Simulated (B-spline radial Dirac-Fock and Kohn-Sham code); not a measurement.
The actinium atom, O4 (5d3/2) edge at 80.0 eV. Computed with a radial B-spline solver: first Born approximation, a Dirac–Hartree–Slater potential with a Latter tail, continuum alone (no white lines).

What should this plot look like? The generalised oscillator strength of one subshell against momentum transfer and energy above the edge (a Bethe surface; one row an energy, not to scale).

At 250 eV above the edge the optical limit (small q) is 0.683 keV⁻¹; the strength rises to 8.48 keV⁻¹ at q ≈ 3.3 bohr⁻¹ and has dropped to half near q ≈ 5.3 bohr⁻¹. At 20 eV above the edge the optical limit is 25.3 keV⁻¹.

The computed plot:

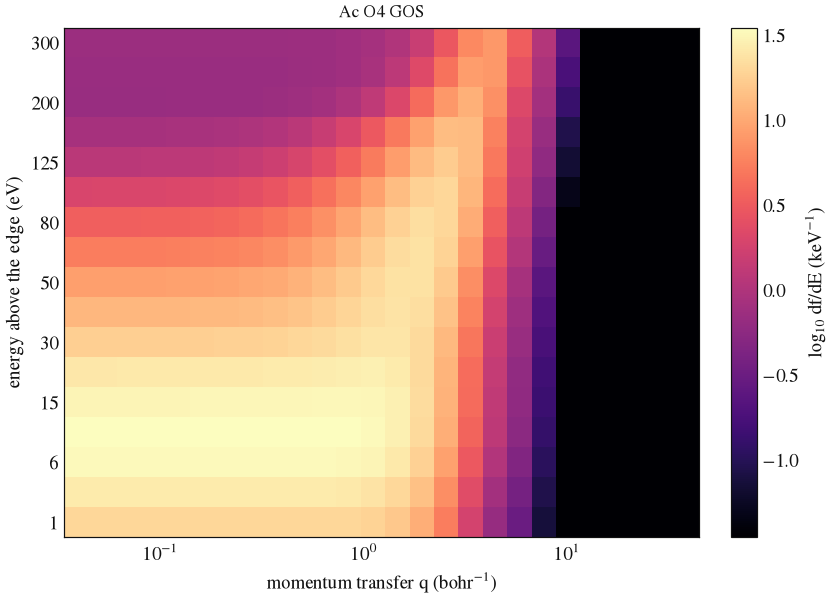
